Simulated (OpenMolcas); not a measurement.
# CCSD[T]/MIDI run of CH3BF2 (SMILES BC(F)F)

Aim: the vertical electron affinity of CH3BF2 at CCSD[T]/MIDI, from 2 runs. 

The results are computed with OpenMolcas 26.06.

6 further runs of the same task are left out: 2 that didn't finish, 4 set aside as unsound or not needed.

## 1. Starting point

CH3BF2: 7 atoms, total charge 0, spin state singlet. SMILES: `BC(F)F`. Geometry: relaxed at GFN2-xTB.

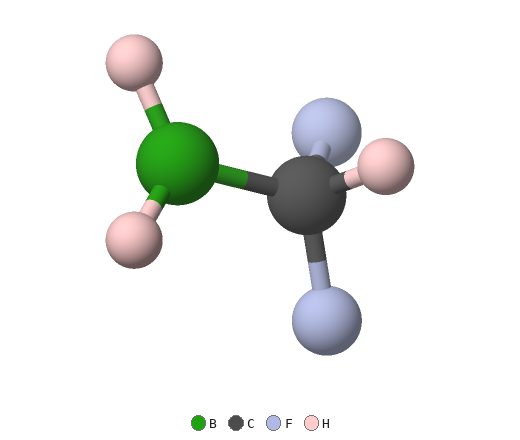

Viewed from a chosen angle; boron green, carbon dark grey, fluorine light blue, hydrogen pink.

## 2. The energy at CCSD[T]/MIDI

Contents of mol.xyz:

```xyz
7

B     -0.508870     0.814020    -0.099110
C      0.332630    -0.518720     0.059890
F      0.600200    -0.900960     1.342620
F     -0.190530    -1.624720    -0.545440
H     -1.149090     0.949330    -1.060240
H     -0.406440     1.631330     0.721190
H      1.322090    -0.350280    -0.418890
```

Contents of calc.inp:

```
* CH3BF2 CCSD[T]
&gateway
baslib=$CurrDir
coord=mol.xyz
basis=MIDI
group=NoSym
&seward
&scf
prorbitals=0
&rasscf
fileorb=$Project.ScfOrb
spin=1
nactel=0 0 0
inactive=16
ras2=0
outorbitals=Canonical
orblisting=Few
&motra
jobiph
frozen=4
&ccsdt
cct
triples=1
iterations=50
extrapolation=5 4
```

The basis set MIDI is read from a file made from the Basis Set Exchange's data (not shown).

Command:

```
$ export MOLCAS_MEM=1860
$ pymolcas calc.inp > calc.log
```

Log (excerpt; [...] marks lines left out):

```text
--- Start Module: gateway ---
[...]
--- Stop Module: gateway /rc=_RC_ALL_IS_WELL_ ---
[...]
      Basis functions           42
[...]
       Convergence after  11 Iterations
[...]
::    Total SCF energy                               -261.6066396593
[...]
      Total spin, S                                     0.0000000000
[...]
      Number of active orbitals                  0
[...]
      Spin quantum number                      0.0
[...]
      Active orbitals                            0
[...]
      Number of CSFs                             1
[...]
      Number of root(s) required                 1
[...]
      Convergence after  4 iterations
[...]
      Natural orbitals and occupation numbers for root  1
      ************************************************************************************************************************
      *                                                    Final results                                                     *
      ************************************************************************************************************************
[...]
::    RASSCF root number  1 Total energy:   -261.60663966
[...]
      Total electronic charge=   32.000000
      Total            charge=   -0.000000
[...]
      Dipole Moment (debye):
      Origin of the operator (angstrom)=    0.0927   -0.6715    0.2188
                   X=  2.9115E-01               Y=  2.4423E+00               Z= -1.0575E+00           Total=  2.6773E+00
      Quadrupole Moment (debye*angstrom):
[...]
--- Start Module: motra ---
[...]
      *** WARNING: Default frozen orbitals is overwritten by user input.
      *** Default values:   4
[...]
--- Stop Module: motra /rc=_RC_ALL_IS_WELL_ ---
--- Start Module: ccsdt ---
[...]
      Convergence after                    13  Iterations
      Total energy (diff) :    -261.99870296       0.00000010
[...]
       CCSD     =      -261.9987029623997
[...]
--- Stop Module: ccsdt /rc=_RC_ALL_IS_WELL_ ---
[...]
```

Run time: 4.8 s. Hardware: 1 thread of Arm Neoverse V1, shared host; peak memory 0.38 GiB.

## 3. The doublet anion

mol.xyz is that of step 2.

Contents of calc.input:

```
* CH3BF2 CCSD[T]

&GATEWAY
 BasLib
 $CurrDir
 Coord
 mol.xyz
 Basis
 MIDI
 Group
 NoSym

&SEWARD

&SCF
 UHF
 Charge
 -1
 Spin
 2
 PrOrbitals
 0

&RASSCF
 FileOrb
 $Project.UnaOrb
 Spin
 2
 Nactel
 1 0 0
 Inactive
 16
 Ras2
 1
 OutOrbitals
 Canonical
 OrbListing
 Few

&MOTRA
 JobIph
 Frozen
 4

&CCSDT
 CCT
 Triples
 1
 Iterations
 50
 Extrapolation
 5 4
```

The basis set MIDI is read from a file made from the Basis Set Exchange's data (not shown).

Command:

```
$ export MOLCAS_MEM=1860
$ pymolcas calc.input > calc.log
```

Log (excerpt; [...] marks lines left out):

```text
--- Start Module: gateway ---
[...]
--- Stop Module: gateway /rc=_RC_ALL_IS_WELL_ ---
[...]
      Basis functions           42
[...]
       Convergence after  15 Iterations
[...]
::    Total SCF energy                               -261.5832035393
[...]
      Total spin, S                                     0.5057420379
[...]
      Number of active orbitals                  1
[...]
      Spin quantum number                      0.5
[...]
      Active orbitals                            1
[...]
      Number of CSFs                             1
[...]
      Number of root(s) required                 1
[...]
      Convergence after  7 iterations
[...]
      printout of CI-coefficients larger than  0.05 for root  1
      energy=    -261.580349
      conf/sym  1     Coeff  Weight
             1  u   1.00000 1.00000
      Natural orbitals and occupation numbers for root  1
      sym 1:   1.000000
      ************************************************************************************************************************
      *                                                    Final results                                                     *
[...]
::    RASSCF root number  1 Total energy:   -261.58034863
[...]
      Total electronic charge=   33.000000
      Total            charge=   -1.000000
[...]
      Dipole Moment (debye):
      Origin of the operator (angstrom)=    0.0927   -0.6715    0.2188
                   X=  2.7506E+00               Y= -4.0310E+00               Z=  3.9620E-01           Total=  4.8961E+00
      Center of Charge (angstrom)
[...]
--- Start Module: motra ---
[...]
      *** WARNING: Default frozen orbitals is overwritten by user input.
      *** Default values:   4
[...]
--- Stop Module: motra /rc=_RC_ALL_IS_WELL_ ---
--- Start Module: ccsdt ---
[...]
      Convergence after                    13  Iterations
      Total energy (diff) :    -261.97978972      -0.00000009
[...]
       CCSD     =      -261.9797897246903
[...]
--- Stop Module: ccsdt /rc=_RC_ALL_IS_WELL_ ---
[...]
```

Run time: 5.7 s. Hardware: 1 thread of Arm Neoverse V1, shared host; peak memory 0.38 GiB.

## 4. Results

Level: CCSD[T]/MIDI, 4 core orbitals frozen.

| quantity | value |
| --- | --- |
| singlet CH3BF2: total energy | -262.00686 Eh |
| singlet CH3BF2: dipole moment (mean-field density) | 2.68 D |
| singlet CH3BF2: HOMO energy (Hartree–Fock orbitals) | -12.91 eV |
| singlet CH3BF2: LUMO energy (Hartree–Fock orbitals) | 1.44 eV |
| singlet CH3BF2: HOMO–LUMO gap (Hartree–Fock orbitals) | 14.36 eV |
| singlet CH3BF2: correlation energy (4 core orbitals frozen) | -400.2 mEh |
| doublet anion: total energy | -261.98779 Eh |
| vertical electron affinity (to the doublet anion) | -0.519 eV |

The anion lies 0.52 eV (12.0 kcal/mol) above the neutral: the electron isn't bound at this level, and such a value depends on the basis. Without diffuse functions anions come out too high. Mulliken charges (singlet CH3BF2) of the mean-field density run from -0.41 on F3 to +0.37 on B1; they depend strongly on the basis.
